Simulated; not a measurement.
## Geometry relaxation of AcSi2 (part 1 of 3)

The run: geometry relaxation of AcSi2 (slab, 12 atoms in the cell). Method and program: DFT PBE, scalar-relativistic, plane waves, PAW, no spin polarisation.

It belongs to a series of runs on one base structure; here: (1 0 1) slab, atoms relaxed.

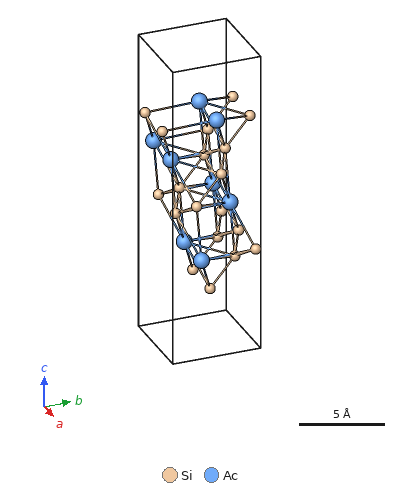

**Figure 1.** The input geometry (ball-and-stick view of the 2 × 1 repeat of the cell, with the vacuum cut short, seen slightly off an axis).

**Results in brief**

- outcome: converged
- electrons treated: 116
- free energy: −69227.4979 eV
- work function, top face: 2.39 eV
- work function, bottom face: 4.79 eV
- Fermi energy: 3.302 eV
- gap on the k-point mesh: none (metallic)
- final volume: 644.67 Å³
- work function (upper face): 2.39 eV
- largest force (length of the vector) at the end: 0.024 eV/Å
- hardware: 2 threads of Arm Neoverse V1, 24 GiB of memory available, shared host
- wall time: 18 min (CPU time 36 min)
- peak memory: 3 GiB

**Notes**

Notes on the run: the k-point mesh lowers the symmetry that the run can use; the exchange-correlation potential is rough where the density is thin. Spin–orbit coupling is left out, which matters for Ac.

**Input file**
```yaml
crystal:
  lattice:
    - [4.2185570283, 0.0, 0.0]
    - [-2.1092785142, 5.8828650484, 0.0]
    - [0.0, 0.0, 25.9767411202]
  atoms:
    - { symbol: Si, position: [0.2821388324, 0.5642776648, 0.2887198192] }
    - { symbol: Si, position: [0.4106941619, 0.8213883238, 0.3622085777] }
    - { symbol: Ac, position: [0.6928329943, 0.3856659885, 0.3805807674] }
    - { symbol: Si, position: [0.9749718266, 0.9499436533, 0.398952957] }
    - { symbol: Si, position: [0.1035271561, 0.2070543123, 0.4724417155] }
    - { symbol: Ac, position: [0.3856659885, 0.771331977, 0.4908139052] }
    - { symbol: Si, position: [0.6678048209, 0.3356096418, 0.5091860948] }
    - { symbol: Si, position: [0.7963601504, 0.5927203008, 0.5826748534] }
    - { symbol: Ac, position: [0.0784989828, 0.1569979655, 0.601047043] }
    - { symbol: Si, position: [0.3606378151, 0.7212756303, 0.6194192326] }
    - { symbol: Si, position: [0.4891931446, 0.9783862893, 0.6929079912] }
    - { symbol: Ac, position: [0.771331977, 0.5426639541, 0.7112801808] }
basis:
  ecutwfc: 600
  ecutrho_ratio: 5
kpoints:
  mp_grid: { grid: [9, 6, 1] }
hamiltonian:
  xc: pbe
scf:
  occupations: { method: gaussian, width: 0.1 }
output:
  forces: true
  eigenvalues: true
  write_density: true
  write_potential: true
  elf: true
  volumetric_format: npy
relax:
  adjacent_minimum: "off"
  f_tol: 0.02
  max_steps: 60
efield:
  axis: 3
  dipole_correction: true
  ramp_width: 0.04
```

Launch command:
```bash
dft run input.yaml --threads 2 --pin off --max-ram 5632MiB --backend cpu --events-out ev --progress --plain --runs-dir out
```

**Log**
```
Warning: crystal.symmetry: narrowed to the stabiliser of the k-point mesh — unitary ops 2 → 1; excluded 1 operation that carries a point of the 9×6×1 mesh (shift [0, 0, 0]) off the mesh (the run samples exactly the mesh kpoints.mp_grid names, as under crystal.symmetry.detect: false, and its converged state has the mesh's symmetry, not the crystal's; ε∞, the Born charges and the force constants of a linear response (`dielectric:` by the response, `phonons.method: dfpt`) are averaged over those of the crystal's operations that the state keeps within a tolerance, where `mesh_tensors`, `unaveraged_element` or `gamma_mean_max_change_ev_ang2` stands beside them; a row that `dielectric.field_direction` solves alone is averaged likewise, with nothing beside; a Γ-centred mesh of equal divisions is mapped onto itself by every operation and keeps the whole group, as does a half-shifted one under kpoints.further_shifts: images)
Engine: dft, aarch64-unknown-linux-gnu
Pseudopotentials: kind: paw
Pseudopotential: Si, paw, valence charge 4, recommended cutoff 420 eV (normal), Si.paw
Pseudopotential: Ac, paw, valence charge 21, recommended cutoff 590 eV (normal), Ac.paw
Functional definition: PBE
  parameter kappa = 0.804
  parameter beta = 0.06672455060314922
  exchange = pbe_x(kappa = kappa, mu = beta*pi^2/3)
  correlation = pbe_c(beta = beta)
Crystal: 12 atoms, lattice volume = 644.670 Å³
Basis set: ecut = 600 eV, 21557 PW (Γ), exchange–correlation on 80×120×480 points (8 copies of the dense FFT grid, shifted against one another)
Bands: 70, of which v1, the nominal top of the filled ones, is band 58 counted from 1 (57 counted from 0)
Symmetry: 1 space group operations
k-points: 28 of 54 (time reversal used)
Non-local potential: Si, projectors of the file, l = 0: 2, l = 1: 2, l = 2: 2
Non-local potential: Ac, projectors of the file, l = 0: 3, l = 1: 3, l = 2: 3, l = 3: 3
PAW form: soft (Blöchl's): semilocal exchange-correlation on the pseudo side does not see the compensation charge
PAW one-centre angular grid: Si, 110 points (default); XC on 64 Gauss nodes
PAW one-centre angular grid: Ac, 590 points (default); XC on 64 Gauss nodes
Initial density: superposition of atomic densities (neutral atoms: chi_scale 0, normalization atom)
Initial wavefunctions: pseudopotential atomic-orbital guess
Functional: x = pbe(κ = 0.804, μ = 0.2195149727645171), c = pbe(β = 0.06672455060314922)
SCF iter   1: F=—  HF=-69230.368501 eV  |F-HF|=—  |Δ(HF+E_count)|=         —  Δρ=1.89e-2  dr2=2.69e1  ethr=3.10e-3  p=0.000 e·Å  D=2.57e-7 V/Å  ΔV_dip=-0.00 eV  dr2_dipole=1.10e-1  V_vac-E_F(+/−)=6.40/6.40 eV  ⟨swp⟩=9.7  Hψ=9144  notcnv=0
efield: sawtooth ramp at fractional position 0.9800 (placed from the atoms, in the widest stretch of the axis that holds none; the zero of the levels goes with the place), width 0.0400; the density the first Hamiltonian is built on has a dipole p = 0.000 e·Å; the dipole correction subtracts the counter field D = 2.57e-7 V/Å, which shifts the + side's vacuum level by -0.00 eV against the − side's; the planar-averaged density in the ramp window peaks in size at 9.1e-7 e/Å³
preconditioner: auto → LDOS  [metal: Δε(μ)=0.037 eV  Ē_g=9.597 eV  σ=0.100 eV  W_gap=0.20  n_scr=90 (ndim 8)  ℏωp=12.1 eV  f_vac=0.450  D(μ)=6.04/eV (n_scr^D=24)  β→1.0]
SCF iter   2: F=—  HF=-69231.490321 eV  |F-HF|=—  |Δ(HF+E_count)|=    1.12e0  Δρ=2.22e-2  dr2=1.20e2  ethr=3.10e-3  p=0.679 e·Å  D=1.91e-1 V/Å  ΔV_dip=-4.95 eV  dr2_dipole=7.28e1  V_vac-E_F(+/−)=-0.25/4.70 eV  ⟨swp⟩=12.2  Hψ=9919  notcnv=0  defer=141  recentre
SCF iter   3: F=—  HF=-69228.174110 eV  |F-HF|=—  |Δ(HF+E_count)|=    3.32e0  Δρ=9.59e-3  dr2=8.41e0  ethr=3.10e-3  p=0.064 e·Å  D=1.81e-2 V/Å  ΔV_dip=-0.47 eV  dr2_dipole=1.01e0  V_vac-E_F(+/−)=5.08/5.54 eV  ⟨swp⟩=8.7  Hψ=7425  notcnv=0  defer=123
SCF iter   4: F=—  HF=-69227.245596 eV  |F-HF|=—  |Δ(HF+E_count)|=   9.29e-1  Δρ=2.72e-3  dr2=1.30e0  ethr=3.10e-3  p=0.128 e·Å  D=3.59e-2 V/Å  ΔV_dip=-0.93 eV  dr2_dipole=1.09e0  V_vac-E_F(+/−)=3.86/4.80 eV  ⟨swp⟩=5.6  Hψ=3209  notcnv=0  defer=129
SCF iter   5: F=—  HF=-69227.162190 eV  |F-HF|=—  |Δ(HF+E_count)|=   8.34e-2  Δρ=1.38e-3  dr2=3.99e-1  ethr=1.12e-3  p=0.195 e·Å  D=5.48e-2 V/Å  ΔV_dip=-1.42 eV  dr2_dipole=3.77e-1  V_vac-E_F(+/−)=3.34/4.76 eV  ⟨swp⟩=4.0  Hψ=2434  notcnv=0  defer=128
SCF iter   6: F=—  HF=-69227.133420 eV  |F-HF|=—  |Δ(HF+E_count)|=   2.88e-2  Δρ=5.97e-4  dr2=2.11e-2  ethr=3.44e-4  p=0.289 e·Å  D=8.12e-2 V/Å  ΔV_dip=-2.11 eV  dr2_dipole=2.30e-3  V_vac-E_F(+/−)=2.66/4.77 eV  ⟨swp⟩=3.4  Hψ=2461  notcnv=0  defer=126
SCF iter   7: F=—  HF=-69227.135783 eV  |F-HF|=—  |Δ(HF+E_count)|=   2.36e-3  Δρ=6.78e-4  dr2=6.89e-2  ethr=1.82e-5  p=0.336 e·Å  D=9.44e-2 V/Å  ΔV_dip=-2.45 eV  dr2_dipole=5.66e-2  V_vac-E_F(+/−)=2.30/4.75 eV  ⟨swp⟩=3.9  Hψ=3433  notcnv=0  defer=117
SCF iter   8: F=—  HF=-69227.132924 eV  |F-HF|=—  |Δ(HF+E_count)|=   2.86e-3  Δρ=2.47e-4  dr2=3.28e-3  ethr=1.82e-5  p=0.329 e·Å  D=9.23e-2 V/Å  ΔV_dip=-2.40 eV  dr2_dipole=9.54e-5  V_vac-E_F(+/−)=2.34/4.74 eV  ⟨swp⟩=2.1  Hψ=2813  notcnv=0  defer=112
SCF iter   9: F=—  HF=-69227.133257 eV  |F-HF|=—  |Δ(HF+E_count)|=   3.33e-4  Δρ=5.89e-5  dr2=5.09e-4  ethr=2.83e-6  p=0.325 e·Å  D=9.11e-2 V/Å  ΔV_dip=-2.37 eV  dr2_dipole=2.66e-4  V_vac-E_F(+/−)=2.38/4.74 eV  ⟨swp⟩=2.0  Hψ=2099  notcnv=0  defer=112
iter 10 did not close the SCF: its close was put off until two iterations running show no level that it waits for move by more than its bar (scf_convergence_deferred on its scf_iter line)
SCF iter  10: F=-69227.133325 eV  HF=-69227.133322 eV  |F-HF|=3.15e-6  |Δ(HF+E_count)|=   6.50e-5  Δρ=2.25e-5  dr2=4.37e-6  ethr=8.62e-9  p=0.323 e·Å  D=9.07e-2 V/Å  ΔV_dip=-2.36 eV  dr2_dipole=2.64e-7  V_vac-E_F(+/−)=2.39/4.75 eV  ⟨swp⟩=39.3  Hψ=27959  notcnv=0
iter 11 did not close the SCF: its close was put off until two iterations running show no level that it waits for move by more than its bar (scf_convergence_deferred on its scf_iter line)
SCF iter  11: F=-69227.133322 eV  HF=-69227.133327 eV  |F-HF|=4.35e-6  |Δ(HF+E_count)|=   5.22e-6  Δρ=1.25e-5  dr2=3.58e-6  ethr=3.77e-9  p=0.323 e·Å  D=9.07e-2 V/Å  ΔV_dip=-2.36 eV  dr2_dipole=1.84e-6  V_vac-E_F(+/−)=2.39/4.75 eV  ⟨swp⟩=18.7  Hψ=20145  notcnv=0
SCF iter  12: F=-69227.133325 eV  HF=-69227.133327 eV  |F-HF|=1.84e-6  |Δ(HF+E_count)|=   2.70e-7  Δρ=3.52e-6  dr2=1.13e-6  ethr=3.09e-9  p=0.323 e·Å  D=9.07e-2 V/Å  ΔV_dip=-2.36 eV  dr2_dipole=9.03e-7  V_vac-E_F(+/−)=2.39/4.75 eV  ⟨swp⟩=13.8  Hψ=18019  notcnv=0
SCF 1 converged in 12 iterations: F = -69227.133325 eV  dr2 = 1.13e-6
  greatest PAW one-centre occupation: 0.994 electrons in one spin orbital (limit 2), on the Ac atom at site 11 (counted from 0), in its partial waves of l = 2
relax step   1: F+E_penalty+E_count = -69227.13332520 eV  Δ(F+E_penalty+E_count) = +0.000e0 eV  max|allowed force component| = 1.158e0 eV/Å  Δτ_max = 0.0000 Å  (12 SCF iters, dr2 threshold 1.00e-5 eV, accepted)
Initial density: handed on by an earlier stage of this run
Initial wavefunctions: those handed on with the density
iter 1 solved again at ethr=3.64e-4 eV; its pass at ethr=3.10e-3 eV (dr2=4.22e-1 eV) is discarded
SCF iter   1: F=—  HF=-69227.504814 eV  |F-HF|=—  |Δ(HF+E_count)|=         —  Δρ=3.94e-3  dr2=4.44e-1  ethr=3.64e-4  p=0.323 e·Å  D=9.07e-2 V/Å  ΔV_dip=-2.36 eV  dr2_dipole=4.99e-3  V_vac-E_F(+/−)=2.45/4.80 eV  ⟨swp⟩=1.1  Hψ=7983  notcnv=0  defer=75
efield: sawtooth ramp at fractional position 0.9800 (handed on by an earlier solve), width 0.0400; the density the first Hamiltonian is built on has a dipole p = 0.323 e·Å; the dipole correction subtracts the counter field D = 9.07e-2 V/Å, which shifts the + side's vacuum level by -2.36 eV against the − side's; the planar-averaged density in the ramp window peaks in size at 7.9e-6 e/Å³
preconditioner: auto → LDOS  [metal: Δε(μ)=0.013 eV  Ē_g=9.454 eV  σ=0.100 eV  W_gap=0.07  n_scr=90 (ndim 8)  ℏωp=12.1 eV  f_vac=0.478  D(μ)=7.46/eV (n_scr^D=28)  β→1.0]
SCF iter   2: F=—  HF=-69227.464091 eV  |F-HF|=—  |Δ(HF+E_count)|=   4.07e-2  Δρ=2.05e-3  dr2=8.36e-2  ethr=3.64e-4  p=0.330 e·Å  D=9.26e-2 V/Å  ΔV_dip=-2.41 eV  dr2_dipole=5.13e-4  V_vac-E_F(+/−)=2.37/4.78 eV  ⟨swp⟩=3.0  Hψ=3128  notcnv=0  defer=75
SCF iter   3: F=—  HF=-69227.452613 eV  |F-HF|=—  |Δ(HF+E_count)|=   1.15e-2  Δρ=5.92e-4  dr2=9.60e-3  ethr=7.21e-5  p=0.326 e·Å  D=9.14e-2 V/Å  ΔV_dip=-2.37 eV  dr2_dipole=1.77e-4  V_vac-E_F(+/−)=2.41/4.78 eV  ⟨swp⟩=2.8  Hψ=2775  notcnv=0  defer=145
SCF iter   4: F=—  HF=-69227.451130 eV  |F-HF|=—  |Δ(HF+E_count)|=   1.48e-3  Δρ=1.76e-4  dr2=6.07e-4  ethr=8.28e-6  p=0.324 e·Å  D=9.09e-2 V/Å  ΔV_dip=-2.36 eV  dr2_dipole=1.07e-4  V_vac-E_F(+/−)=2.41/4.77 eV  ⟨swp⟩=2.6  Hψ=2761  notcnv=0  defer=145
SCF iter   5: F=—  HF=-69227.451144 eV  |F-HF|=—  |Δ(HF+E_count)|=   1.36e-5  Δρ=6.22e-5  dr2=8.42e-5  ethr=5.23e-7  p=0.322 e·Å  D=9.05e-2 V/Å  ΔV_dip=-2.35 eV  dr2_dipole=1.21e-5  V_vac-E_F(+/−)=2.42/4.77 eV  ⟨swp⟩=2.0  Hψ=2520  notcnv=0  defer=145
SCF iter   6: F=-69227.451138 eV  HF=-69227.451154 eV  |F-HF|=1.62e-5  |Δ(HF+E_count)|=   9.73e-6  Δρ=2.24e-5  dr2=1.63e-5  ethr=7.22e-8  p=0.322 e·Å  D=9.03e-2 V/Å  ΔV_dip=-2.35 eV  dr2_dipole=5.45e-6  V_vac-E_F(+/−)=2.42/4.77 eV  ⟨swp⟩=28.2  Hψ=25218  notcnv=0
SCF 2 converged in 6 iterations: F = -69227.451138 eV  dr2 = 1.63e-5
relax step   2: F+E_penalty+E_count = -69227.45113750 eV  Δ(F+E_penalty+E_count) = -3.178e-1 eV  max|allowed force component| = 5.046e-1 eV/Å  Δτ_max = 0.1948 Å  (6 SCF iters, dr2 threshold 8.38e-5 eV, accepted)
iter 1 solved again at ethr=2.38e-4 eV; its pass at ethr=3.10e-3 eV (dr2=2.76e-1 eV) is discarded
```
